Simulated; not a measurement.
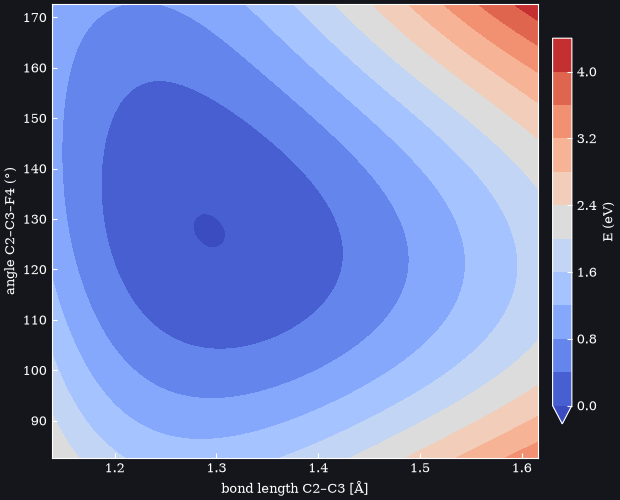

C2HF2, SMILES F[C+]=CF, charge +1. The first coordinate is: bond length C2–C3; the second: angle C2–C3–F4. Nothing is relaxed (all other coordinates rigid). The scan uses a 15 × 15 grid. Points are written as (first, second). Energies are in eV, from the lowest grid point. Computed with RKS PBE0-D4/def2-TZVP.

Drawn: filled contours. Between grid points the surface is interpolated.

The lowest grid point is at (1.309 Å, 127.6°). It is the only kind of minimum in the scanned range. The highest grid point, (1.616 Å, 172.6°), lies 4.26 eV above the lowest. Round the minimum the valley is somewhat tilted: raising bond length C2–C3 shifts the best value of angle C2–C3–F4 downwards (coupling k₁₂/√(k₁₁k₂₂) about 0.3).

The level of theory is changed to RHF-MP2, frozen core/def2-TZVP; with it change the reference geometry, relaxed at the new level; the new grid has 15 × 15 points, laid about the new relaxed structure. The restricted reference is unstable at some or all points, so the energies there are unreliable.

### What does this change do to the map?

The minimum (interpolated where it lies between grid points) moves from about (1.293 Å, 128°) to about (1.301 Å, 126°). The curvature at the minimum changes by less than a tenth (about 61) eV/Å² along bond length C2–C3 and by less than a tenth (about 4.8) eV/rad² along angle C2–C3–F4.

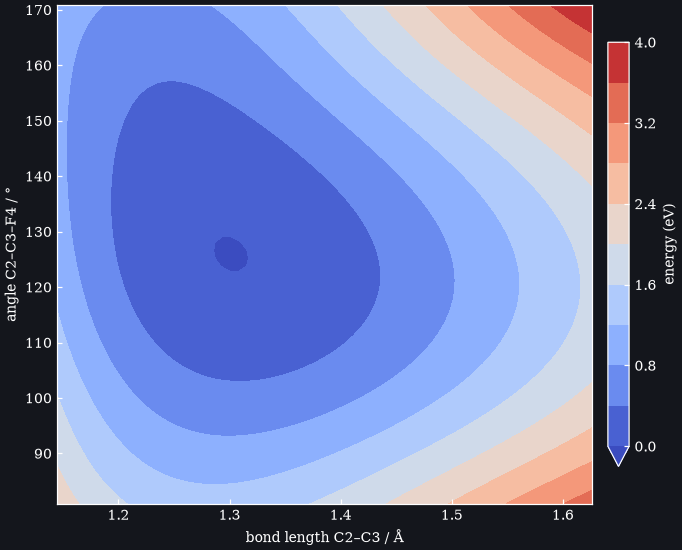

The map after the change, on a colour scale of its own. Drawn: filled contours. Between grid points the surface is interpolated.

Timing: of two timed runs behind this (inputs of 5 atoms), the shorter took 5.7 min of wall time and the longer 14 min, on one thread of Arm Neoverse V2 or Intel Xeon 6975P-C (Granite Rapids). For example: MP2/def2-TZVP, 14 min. Launch command: `dft run input.yaml --threads 1 --pin off --max-ram 2560MiB --backend cpu --events-out ev --progress --plain --runs-dir out`. The hosts were shared, so the times are rough. The program was a development build.
